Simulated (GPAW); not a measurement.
# Cl-SnSn-Cl chair monolayer: dipole along the normal against field, fitted and tested on a withheld row

System: Cl-SnSn-Cl chair monolayer, 2 Cl and 2 Sn in the cell. Cell as run: a = 4.920, b = 4.920, c = 19.418 Å, angles 90.0, 90.0, 120.0°, 4 atoms. From the study “Screening of a field by Cl-SnSn-Cl chair monolayer”.

Method: GPAW, PAW setups; layer in a repeated cell with vacuum, relaxation of atoms and in-plane cell; induced dipole against applied field (GPAW 26.7.0). Settings shared by all rows: cutoff 400 eV. A level lies at the Fermi level, so the layer came out without a gap at this level of theory, however far the next level lies. The layer's cell and atoms come from the relaxation; spin-orbit coupling and temperature are left out.

The table, with one value held back:

```
field (V/Å)  dipole along the normal (e·Å)
       -0.2                        -0.1289
       -0.1                              ?
      -0.05                        -0.0322
          0                         0.0002
       0.05                         0.0322
        0.1                         0.0644
        0.2                         0.1289
        0.3                         0.1933
```

**Question.** Choose a law, fit it, and give the withheld dipole along the normal (field = -0.1 V/Å).

**Law.** In a weak field the induced dipole is proportional to the field, so the points should lie on a straight line whose intercept is the permanent dipole. In symbols, p = c0 + c1 F, with dipole along the normal in e·Å.

**Fit.** Least squares on 7 rows: the means are 0.0571429 for F and 0.0368429 for the value; the sums about the means are Sxx = 0.162143 and Sxy = 0.104473. So c1 = Sxy/Sxx = 0.644326 and c0 = 0.0368429 − c1 × 0.0571429 = 2.4229e-5.

```
field (V/Å)  computed       fit  computed − fit
       -0.2   -0.1289  -0.12884        -0.00006
      -0.05   -0.0322  -0.03219        -0.00001
          0    0.0002   0.00002         0.00018
       0.05    0.0322   0.03224        -0.00004
        0.1    0.0644   0.06446        -0.00006
        0.2    0.1289   0.12889         0.00001
        0.3    0.1933   0.19332        -0.00002
```

The slope, 0.644 e Å²/V, is the response of the cell; times 14.40 eV Å it is a polarisability volume α of 9.28 Å³. Over the cell's area of 20.96 Å², 4πα/A = 5.56 Å, which in a slab model is d (1 − 1/ε).

**Prediction.** At field = -0.1 V/Å the law predicts -0.06441 e·Å. The computed value is -0.0644 e·Å, within one unit of its last digit of the prediction. The row lies between fitted rows, so this is an interpolation. The miss is of the size of the rounding of the printed values.

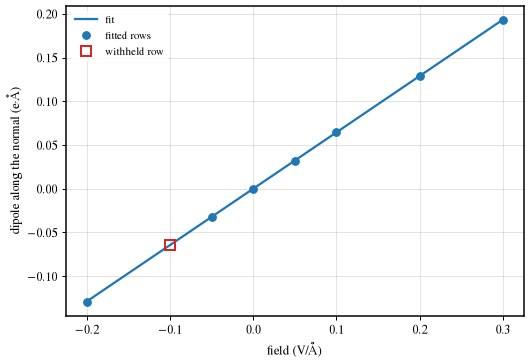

The rows, the fitted law and the withheld row.

Measured cost of this study's runs, whether or not they are used above (GPAW, whole script, PBE, SnCl, 4 atoms, k-mesh 9×9, cutoff 400 eV): 8 runs, 72 s to 4.1 min each, on 1 thread of Arm Neoverse V1, shared host.

[Logs are printed without paths, hosts, clocks, repeated set-up lines and the standing remarks that a program may print on its own settings, such as how far it seeks lower states.]

[Hosts, paths, dates, database ids (printed as entryN), source tags and the programs' standing remarks are cut or masked in the printed files.]
